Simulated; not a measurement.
# Si on Cu(100): change of the work function, part 2 of 4

Wanted: Δφ(θ) for Si/Cu(100), starting from the hollow site.

Plane-wave DFT, PBE, built-in PAW.

So far, work function, upper face (eV): step 2 (the clean slab) 4.57.

### 3. Adsorbate added, k-mesh 4×4×1, coverage 0.111 ML

System of this step: Si/Cu(100). The cell holds 37 atoms: 36 Cu and 1 Si. Its edges and angles: a = 7.658 Å, b = 7.658 Å, c = 25.152 Å, α = 90.0°, β = 90.0°, γ = 90.0°. Vacuum lies along c.

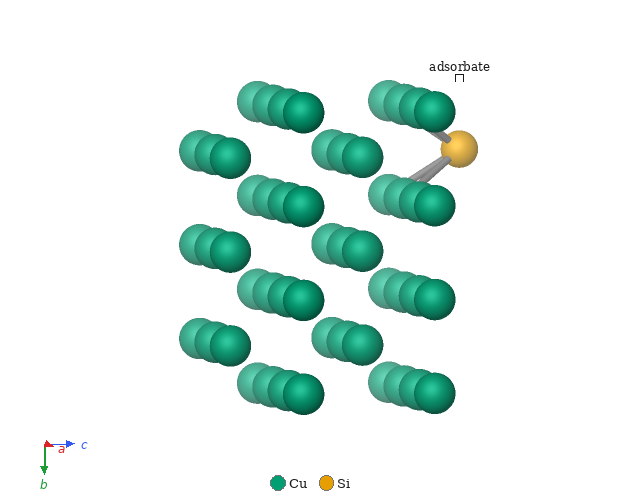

The cell of this step (copper teal, silicon orange). Bonds to atoms that aren't drawn are left out. Some periodic images of atoms are drawn too.

The clean slab as it ended is repeated in the plane and the adsorbate is set on one face; the cell's size fixes the coverage, and the k-mesh shrinks with it to keep the sampling density about even. Adsorbate and upper layers relax, since the dipole depends on the height.

Contents of input.yaml:

```yaml
crystal:
  lattice:
    - [7.6579664403, 0.0, 0.0]
    - [0.0, 7.6579664403, 0.0]
    - [0.0, 0.0, 25.1518907564]
  atoms:
    - { symbol: Cu, position: [0.1666666667, 0.1666666667, 0.3578259816] }
    - { symbol: Cu, position: [0.0, 0.0, 0.4295899702] }
    - { symbol: Cu, position: [0.1666666667, 0.1666666667, 0.5025995848] }
    - { symbol: Cu, position: [0.0, 0.0, 0.5732360044] }
    - { symbol: Cu, position: [0.1666666667, 0.5, 0.3578259816] }
    - { symbol: Cu, position: [0.0, 0.3333333333, 0.4295899702] }
    - { symbol: Cu, position: [0.1666666667, 0.5, 0.5025995848] }
    - { symbol: Cu, position: [0.0, 0.3333333333, 0.5732360044] }
    - { symbol: Cu, position: [0.1666666667, 0.8333333333, 0.3578259816] }
    - { symbol: Cu, position: [0.0, 0.6666666667, 0.4295899702] }
    - { symbol: Cu, position: [0.1666666667, 0.8333333333, 0.5025995848] }
    - { symbol: Cu, position: [0.0, 0.6666666667, 0.5732360044] }
    - { symbol: Cu, position: [0.5, 0.1666666667, 0.3578259816] }
    - { symbol: Cu, position: [0.3333333333, 0.0, 0.4295899702] }
    - { symbol: Cu, position: [0.5, 0.1666666667, 0.5025995848] }
    - { symbol: Cu, position: [0.3333333333, 0.0, 0.5732360044] }
    - { symbol: Cu, position: [0.5, 0.5, 0.3578259816] }
    - { symbol: Cu, position: [0.3333333333, 0.3333333333, 0.4295899702] }
    - { symbol: Cu, position: [0.5, 0.5, 0.5025995848] }
    - { symbol: Cu, position: [0.3333333333, 0.3333333333, 0.5732360044] }
    - { symbol: Cu, position: [0.5, 0.8333333333, 0.3578259816] }
    - { symbol: Cu, position: [0.3333333333, 0.6666666667, 0.4295899702] }
    - { symbol: Cu, position: [0.5, 0.8333333333, 0.5025995848] }
    - { symbol: Cu, position: [0.3333333333, 0.6666666667, 0.5732360044] }
    - { symbol: Cu, position: [0.8333333333, 0.1666666667, 0.3578259816] }
    - { symbol: Cu, position: [0.6666666667, 0.0, 0.4295899702] }
    - { symbol: Cu, position: [0.8333333333, 0.1666666667, 0.5025995848] }
    - { symbol: Cu, position: [0.6666666667, 0.0, 0.5732360044] }
    - { symbol: Cu, position: [0.8333333333, 0.5, 0.3578259816] }
    - { symbol: Cu, position: [0.6666666667, 0.3333333333, 0.4295899702] }
    - { symbol: Cu, position: [0.8333333333, 0.5, 0.5025995848] }
    - { symbol: Cu, position: [0.6666666667, 0.3333333333, 0.5732360044] }
    - { symbol: Cu, position: [0.8333333333, 0.8333333333, 0.3578259816] }
    - { symbol: Cu, position: [0.6666666667, 0.6666666667, 0.4295899702] }
    - { symbol: Cu, position: [0.8333333333, 0.8333333333, 0.5025995848] }
    - { symbol: Cu, position: [0.6666666667, 0.6666666667, 0.5732360044] }
    - { symbol: Si, position: [0.1666666667, 0.1666666667, 0.6421740184] }
kpoints:
  mp_grid: { grid: [4, 4, 1] }
hamiltonian:
  xc: pbe
scf:
  occupations: { method: fermi_dirac, width: 0.1 }
  convergence: { dr2_threshold: 1.0e-08 }
efield:
  axis: 3
  dipole_correction: true
  ramp_position: 0.97
  ramp_width: 0.06
relax:
  f_tol: 0.02
  max_steps: 60
  constraints:
    - { sites: [0, 1, 4, 5, 8, 9, 12, 13, 16, 17, 20, 21, 24, 25, 28, 29, 32, 33] }
output:
  write_potential: true
  write_density: true
  volumetric_format: npy
```

Started as:

```sh
dft run input.yaml --threads 4 --pin off --max-ram 16384MiB --backend cpu --events-out ev --progress --plain --runs-dir out
```

Numbers of over 12 decimals in the logs are rounded to 6 here.

Output:

```text
[...]
Crystal: 37 atoms, lattice volume = 1475.019 Å³
Basis set: ecut = 420 eV, 28841 PW (Γ), exchange–correlation on 108×108×360 points (8 copies of the dense FFT grid, shifted against one another)
Bands: 413, of which v1, the nominal top of the filled ones, is band 344 counted from 1 (343 counted from 0)
Symmetry: 8 space group operations
[...]
k-points: 6 of 16
[...]
SCF iter   1: F=—  HF=-239130.983340 eV  |F-HF|=—  |Δ(HF+E_count)|=         —  Δρ=1.97e-3  dr2=2.69e-1  ethr=1.77e-3  p=-0.069 e·Å  D=-8.47e-3 V/Å  ΔV_dip=0.21 eV  dr2_dipole=5.64e-2  V_vac-E_F(+/−)=4.64/4.43 eV  ⟨swp⟩=8.8  Hψ=11410  notcnv=0  defer=172
[...]
SCF iter  13: F=-239130.991663 eV  HF=-239130.991663 eV  |F-HF|=2.17e-8  |Δ(HF+E_count)|=   7.93e-8  Δρ=5.42e-7  dr2=3.62e-9  ethr=1.45e-12  p=-0.057 e·Å  D=-6.94e-3 V/Å  ΔV_dip=0.17 eV  dr2_dipole=1.64e-10  V_vac-E_F(+/−)=4.72/4.55 eV  ⟨swp⟩=7.3  Hψ=15687  notcnv=0
SCF 1 converged in 13 iterations: F = -239130.991663 eV  dr2 = 3.62e-9
[...]
relax step   1: F+E_penalty+E_count = -239130.99166304 eV  Δ(F+E_penalty+E_count) = +0.000e0 eV  max|allowed force component| = 1.640e0 eV/Å  Δτ_max = 0.0000 Å  (13 SCF iters, accepted)
[...]
SCF iter  11: F=-239131.186337 eV  HF=-239131.186337 eV  |F-HF|=5.42e-8  |Δ(HF+E_count)|=   1.10e-7  Δρ=7.51e-7  dr2=7.65e-9  ethr=1.45e-12  p=-0.063 e·Å  D=-7.76e-3 V/Å  ΔV_dip=0.20 eV  dr2_dipole=3.70e-10  V_vac-E_F(+/−)=4.73/4.54 eV  ⟨swp⟩=7.3  Hψ=17025  notcnv=0
SCF 2 converged in 11 iterations: F = -239131.186337 eV  dr2 = 7.65e-9
[...]
relax step   2: F+E_penalty+E_count = -239131.18633671 eV  Δ(F+E_penalty+E_count) = -1.947e-1 eV  max|allowed force component| = 1.016e0 eV/Å  Δτ_max = 0.1296 Å  (11 SCF iters, accepted)
SCF iter   1: F=—  HF=-239131.333523 eV  |F-HF|=—  |Δ(HF+E_count)|=         —  Δρ=2.44e-3  dr2=1.03e-1  ethr=2.09e-4  p=-0.063 e·Å  D=-7.76e-3 V/Å  ΔV_dip=0.20 eV  dr2_dipole=7.96e-3  V_vac-E_F(+/−)=4.74/4.55 eV  ⟨swp⟩=5.3  Hψ=6315  notcnv=0  defer=273
[...]
SCF iter  13: F=-239131.306792 eV  HF=-239131.306792 eV  |F-HF|=2.68e-8  |Δ(HF+E_count)|=   1.22e-8  Δρ=4.96e-7  dr2=3.32e-9  ethr=1.45e-12  p=-0.068 e·Å  D=-8.29e-3 V/Å  ΔV_dip=0.21 eV  dr2_dipole=1.61e-10  V_vac-E_F(+/−)=4.73/4.52 eV  ⟨swp⟩=8.3  Hψ=14878  notcnv=0
SCF 3 converged in 13 iterations: F = -239131.306792 eV  dr2 = 3.32e-9
[...]
relax step   3: F+E_penalty+E_count = -239131.30679182 eV  Δ(F+E_penalty+E_count) = -1.205e-1 eV  max|allowed force component| = 1.108e-1 eV/Å  Δτ_max = 0.1841 Å  (13 SCF iters, accepted)
[...]
relax step   4: F+E_penalty+E_count = -239131.31355596 eV  Δ(F+E_penalty+E_count) = -6.764e-3 eV  max|allowed force component| = 5.255e-2 eV/Å  Δτ_max = 0.0232 Å  (11 SCF iters, accepted)
SCF iter   1: F=—  HF=-239131.313979 eV  |F-HF|=—  |Δ(HF+E_count)|=         —  Δρ=3.38e-4  dr2=9.46e-4  ethr=1.76e-6  p=-0.069 e·Å  D=-8.49e-3 V/Å  ΔV_dip=0.21 eV  dr2_dipole=1.26e-5  V_vac-E_F(+/−)=4.74/4.52 eV  ⟨swp⟩=3.2  Hψ=5375  notcnv=0  defer=261
[...]
SCF iter   9: F=-239131.314274 eV  HF=-239131.314274 eV  |F-HF|=1.77e-8  |Δ(HF+E_count)|=   5.31e-8  Δρ=3.87e-7  dr2=2.37e-9  ethr=1.45e-12  p=-0.070 e·Å  D=-8.55e-3 V/Å  ΔV_dip=0.21 eV  dr2_dipole=1.29e-13  V_vac-E_F(+/−)=4.74/4.52 eV  ⟨swp⟩=7.3  Hψ=17753  notcnv=0
SCF 5 converged in 9 iterations: F = -239131.314274 eV  dr2 = 2.37e-9
relax step   5: F+E_penalty+E_count = -239131.31427376 eV  Δ(F+E_penalty+E_count) = -7.178e-4 eV  max|allowed force component| = 6.282e-3 eV/Å  Δτ_max = 0.0099 Å  (9 SCF iters, accepted)
NSCF: frozen V_eff on 6 k-points
the search or the solves at the SCF's close seem to have found levels that the self-consistency loop had missed (the run counts 1). By its estimate they hold under 1e-12 electrons; where the run keeps them, the occupations were computed again with them
[...]
SCF converged after 9 iterations
Free energy (F): -239131.314274 eV
[...]
Internal energy: -239130.839350 eV  (E = F + TS)
E sigma→0 (E₀):  -239131.076812 eV
Entropy (-TS):   -0.474924 eV (-12.836 meV/atom)
Fermi energy:    1.717457 eV
Dipole field:    D = -0.008545 V/Å  (p = -0.069656 e·Å, saw-weighted, corrected)
Work function:   Φ+ = 4.7355 eV   Φ− = 4.5205 eV
[...]
--- Forces (eV/Å), atoms counted from 1 ---
  atom   1  Cu     0.00000000     0.00000000     0.13581878
  atom   2  Cu    -0.00175777    -0.00175777    -0.11544138
  atom   3  Cu     0.00000000     0.00000000     0.00628183
  atom   4  Cu     0.00096325     0.00096325     0.00380901
  atom   5  Cu     0.00000000    -0.01900251     0.12505289
  atom   6  Cu    -0.00175777     0.00175777    -0.11544138
  atom   7  Cu     0.00000000     0.00085240    -0.00405821
  atom   8  Cu     0.00096325    -0.00096325     0.00380901
  atom   9  Cu     0.00000000     0.01900251     0.12505289
  atom  10  Cu     0.04196726     0.00000000    -0.08961812
  atom  11  Cu     0.00000000    -0.00085240    -0.00405821
  atom  12  Cu    -0.00000332     0.00000000    -0.00253659
  atom  13  Cu    -0.01900251     0.00000000     0.12505289
  atom  14  Cu     0.00175777    -0.00175777    -0.11544138
  atom  15  Cu     0.00085240     0.00000000    -0.00405821
  atom  16  Cu    -0.00096325     0.00096325     0.00380901
  atom  17  Cu     0.01772958     0.01772958     0.10470932
  atom  18  Cu     0.00175777     0.00175777    -0.11544138
  atom  19  Cu     0.00374469     0.00374469     0.00265569
  atom  20  Cu    -0.00096325    -0.00096325     0.00380901
  atom  21  Cu     0.01772958    -0.01772958     0.10470932
  atom  22  Cu    -0.04196726     0.00000000    -0.08961812
  atom  23  Cu     0.00374469    -0.00374469     0.00265569
  atom  24  Cu     0.00000332     0.00000000    -0.00253659
  atom  25  Cu     0.01900251     0.00000000     0.12505289
  atom  26  Cu     0.00000000     0.04196726    -0.08961812
  atom  27  Cu    -0.00085240     0.00000000    -0.00405821
  atom  28  Cu     0.00000000    -0.00000332    -0.00253659
  atom  29  Cu    -0.01772958     0.01772958     0.10470932
  atom  30  Cu     0.00000000    -0.04196726    -0.08961812
  atom  31  Cu    -0.00374469     0.00374469     0.00265569
  atom  32  Cu     0.00000000     0.00000332    -0.00253659
  atom  33  Cu    -0.01772958    -0.01772958     0.10470932
  atom  34  Cu    -0.00000000     0.00000000    -0.23462210
  atom  35  Cu    -0.00374469    -0.00374469     0.00265569
  atom  36  Cu    -0.00000000     0.00000000    -0.00247484
  atom  37  Si     0.00000000     0.00000000    -0.00326769
  max |Σ_I F_I| component: 2.64e-5 eV/Å
--- Band table (eV; the first three rows and the last of 6) ---
  k-point 0: bands = [... 340 lower, 0.9395, 0.9395, 1.1865, 1.2637, 1.6516, 1.6516, 1.6748, 1.8398, ... 65 higher]
  k-point 1: bands = [... 340 lower, 0.9738, 1.2493, 1.3663, 1.5105, 1.5158, 1.7179, 1.8105, 2.2695, ... 65 higher]
  k-point 2: bands = [... 340 lower, 1.3204, 1.4548, 1.4783, 1.5152, 1.6906, 2.0326, 2.0644, 2.1320, ... 65 higher]
  k-point 5: bands = [... 340 lower, 1.9412, 1.9472, 1.9472, 1.9498, 1.9695, 2.0957, 2.0957, 2.2161, ... 65 higher]
--- Relaxed structure (5 steps of the walk, 5 accepted, 0 SCFs on fresh bases) ---
  F+E_penalty+E_count = -239131.31427376 eV   max|allowed force component| = 6.282e-3 eV/Å
  atoms:
    - { symbol: Cu, position: [0.166667, 0.166667, 0.3578259816] }
    - { symbol: Cu, position: [1.6666659794015235e-11, 1.6666659794015235e-11, 0.429590] }
    - { symbol: Cu, position: [0.166667, 0.166667, 0.502383] }
    - { symbol: Cu, position: [-0.00603409, -0.00603409, 0.575270] }
    - { symbol: Cu, position: [0.166667, 0.500000, 0.3578259816] }
    - { symbol: Cu, position: [1.6666659794015235e-11, 0.333333, 0.429590] }
    - { symbol: Cu, position: [0.166667, 0.498547, 0.502765] }
    - { symbol: Cu, position: [-0.00603409, 0.339367, 0.575270] }
    - { symbol: Cu, position: [0.166667, 0.833333, 0.3578259816] }
    - { symbol: Cu, position: [1.6666659794015235e-11, 0.666667, 0.429590] }
    - { symbol: Cu, position: [0.166667, 0.834786, 0.502765] }
    - { symbol: Cu, position: [-0.000401072, 0.666667, 0.572850] }
    - { symbol: Cu, position: [0.500000, 0.166667, 0.3578259816] }
    - { symbol: Cu, position: [0.333333, 1.6666659794015235e-11, 0.429590] }
    - { symbol: Cu, position: [0.498547, 0.166667, 0.502765] }
    - { symbol: Cu, position: [0.339367, -0.00603409, 0.575270] }
    - { symbol: Cu, position: [0.500000, 0.500000, 0.3578259816] }
    - { symbol: Cu, position: [0.333333, 0.333333, 0.429590] }
    - { symbol: Cu, position: [0.500176, 0.500176, 0.502219] }
    - { symbol: Cu, position: [0.339367, 0.339367, 0.575270] }
    - { symbol: Cu, position: [0.500000, 0.833333, 0.3578259816] }
    - { symbol: Cu, position: [0.333333, 0.666667, 0.429590] }
    - { symbol: Cu, position: [0.500176, 0.833157, 0.502219] }
    - { symbol: Cu, position: [0.333734, 0.666667, 0.572850] }
    - { symbol: Cu, position: [0.833333, 0.166667, 0.3578259816] }
    - { symbol: Cu, position: [0.666667, 1.6666659794015235e-11, 0.429590] }
    - { symbol: Cu, position: [0.834786, 0.166667, 0.502765] }
    - { symbol: Cu, position: [0.666667, -0.000401072, 0.572850] }
    - { symbol: Cu, position: [0.833333, 0.500000, 0.3578259816] }
    - { symbol: Cu, position: [0.666667, 0.333333, 0.429590] }
    - { symbol: Cu, position: [0.833157, 0.500176, 0.502219] }
    - { symbol: Cu, position: [0.666667, 0.333734, 0.572850] }
    - { symbol: Cu, position: [0.833333, 0.833333, 0.3578259816] }
    - { symbol: Cu, position: [0.666667, 0.666667, 0.429590] }
    - { symbol: Cu, position: [0.833157, 0.833157, 0.502219] }
    - { symbol: Cu, position: [0.666667, 0.666667, 0.572702] }
    - { symbol: Si, position: [0.166667, 0.166667, 0.629030] }
```

It took 16 min on 4 threads of Intel Xeon Platinum 8259CL at 2.50GHz (Skylake/Cascade Lake), shared host; peak memory 11 GiB; 63 min of CPU time.

The steps of the relaxation:

| step | energy less that of the first step (eV) | largest force component (eV/Å) |
| --- | --- | --- |
| 1 | 0.0000 | 1.6398 |
| 2 | -0.1947 | 1.0159 |
| 3 | -0.3151 | 0.1108 |
| 4 | -0.3219 | 0.0525 |
| 5 | -0.3226 | 0.0063 |

Forces are held to the 8 operations that the run works with; a distortion that breaks them can't arise in this run.

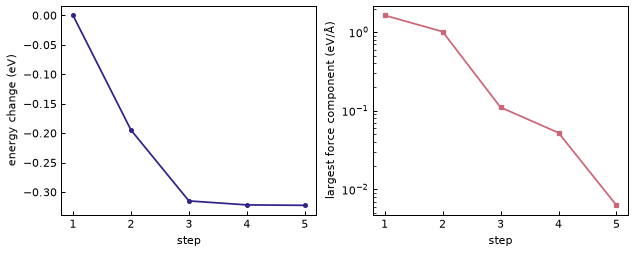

Energy and largest force along the relaxation.

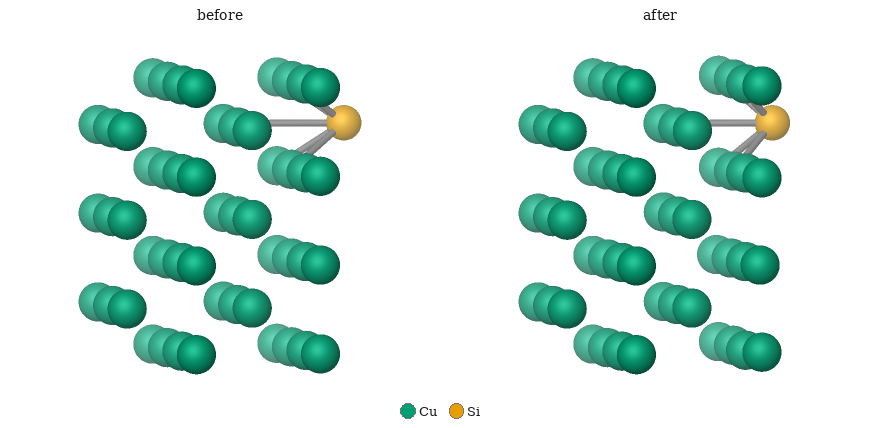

Before and after, at one scale. Bonds to atoms that aren't drawn are left out.

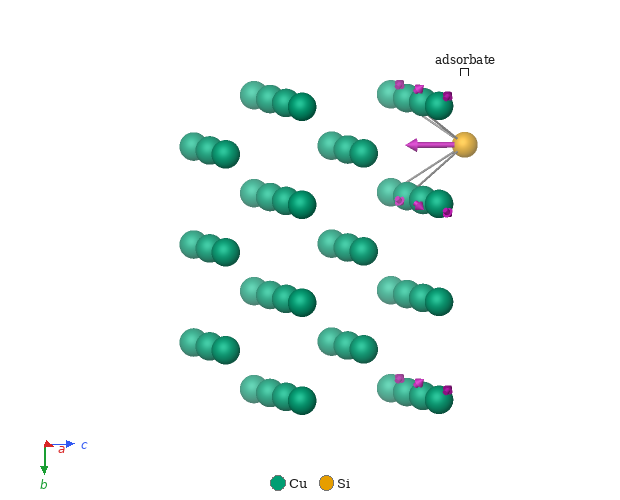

Displacements in the relaxation, exaggerated; the longest in the cell stands for 0.33 Å. Bonds to atoms that aren't drawn are left out. Some periodic images of atoms are drawn too.

The atoms that moved most (Å):

| atom | dx | dy | dz | length |
| --- | --- | --- | --- | --- |
| Si37 | 0.000 | 0.000 | -0.331 | 0.331 |
| Cu4 | -0.046 | -0.046 | 0.051 | 0.083 |
| Cu16 | 0.046 | -0.046 | 0.051 | 0.083 |
| Cu8 | -0.046 | 0.046 | 0.051 | 0.083 |
| Cu20 | 0.046 | 0.046 | 0.051 | 0.083 |
| Cu36 | 0.000 | 0.000 | -0.013 | 0.013 |
| Cu27 | 0.011 | 0.000 | 0.004 | 0.012 |
| Cu11 | 0.000 | 0.011 | 0.004 | 0.012 |

Final coordinates:

```xyz
37
Lattice="7.6580 0.0000 0.0000 0.0000 7.6580 0.0000 0.0000 0.0000 25.1519" Properties=species:S:1:pos:R:3
Cu    1.2763    1.2763    9.0000
Cu    0.0000    0.0000   10.8050
Cu    1.2763    1.2763   12.6359
Cu   -0.0462   -0.0462   14.4691
Cu    1.2763    3.8290    9.0000
Cu    0.0000    2.5527   10.8050
Cu    1.2763    3.8179   12.6455
Cu   -0.0462    2.5989   14.4691
Cu    1.2763    6.3816    9.0000
Cu    0.0000    5.1053   10.8050
Cu    1.2763    6.3928   12.6455
Cu   -0.0031    5.1053   14.4083
Cu    3.8290    1.2763    9.0000
Cu    2.5527    0.0000   10.8050
Cu    3.8179    1.2763   12.6455
Cu    2.5989   -0.0462   14.4691
Cu    3.8290    3.8290    9.0000
Cu    2.5527    2.5527   10.8050
Cu    3.8303    3.8303   12.6318
Cu    2.5989    2.5989   14.4691
Cu    3.8290    6.3816    9.0000
Cu    2.5527    5.1053   10.8050
Cu    3.8303    6.3803   12.6318
Cu    2.5557    5.1053   14.4083
Cu    6.3816    1.2763    9.0000
Cu    5.1053    0.0000   10.8050
Cu    6.3928    1.2763   12.6455
Cu    5.1053   -0.0031   14.4083
Cu    6.3816    3.8290    9.0000
Cu    5.1053    2.5527   10.8050
Cu    6.3803    3.8303   12.6318
Cu    5.1053    2.5557   14.4083
Cu    6.3816    6.3816    9.0000
Cu    5.1053    5.1053   10.8050
Cu    6.3803    6.3803   12.6318
Cu    5.1053    5.1053   14.4045
Si    1.2763    1.2763   15.8213
```

This step gave:

| Quantity | Value |
| --- | --- |
| energy at zero smearing | -239131.0768 eV |
| work function, upper face | 4.735 eV |
| work function, lower face | 4.521 eV |
| dipole along the normal | -0.06966 e·Å |
| step between the vacuum levels | 0.2149 eV |

Running mean over 1.805 Å of the planar mean; the ramp of the sawtooth is left out. Electron's electrostatic potential energy less the Fermi level against z:

| z (Å) | electron's electrostatic potential energy less the Fermi level (eV) |
| --- | --- |
| 4 | 4.52 |
| 6 | 4.48 |
| 8 | -1.47 |
| 10 | -8.73 |
| 12 | -8.57 |
| 14 | -8.78 |
| 16 | 1.64 |
| 18 | 4.68 |
| 20 | 4.74 |
| 22 | 4.74 |

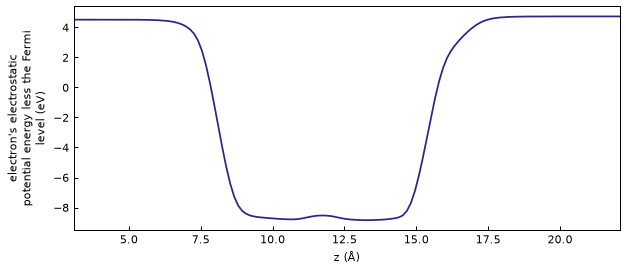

Electron's electrostatic potential energy less the Fermi level, plotted against z.

The relaxation took 5 steps and lowered the energy by 0.32 eV; the largest force on the free atoms ends at 0.0063 eV/Å.

The covered face has 4.74 eV, +0.16 eV against the clean one; the bare back face has moved by -0.06 eV, a measure of how thin the slab is.

(Continued in part 3 of 4.)

[Logs are printed without paths, hosts, clocks, repeated set-up lines and the standing remarks that a program may print on its own settings, such as how far it seeks lower states.]

[Hosts, paths, dates, database ids (printed as entryN), source tags and the programs' standing remarks are cut or masked in the printed files.]

[Maps of the electrostatic potential energy from the program leave out the sawtooth potential of an applied field or a dipole correction, so their vacuum need not be flat; planar profiles and work functions include it.]
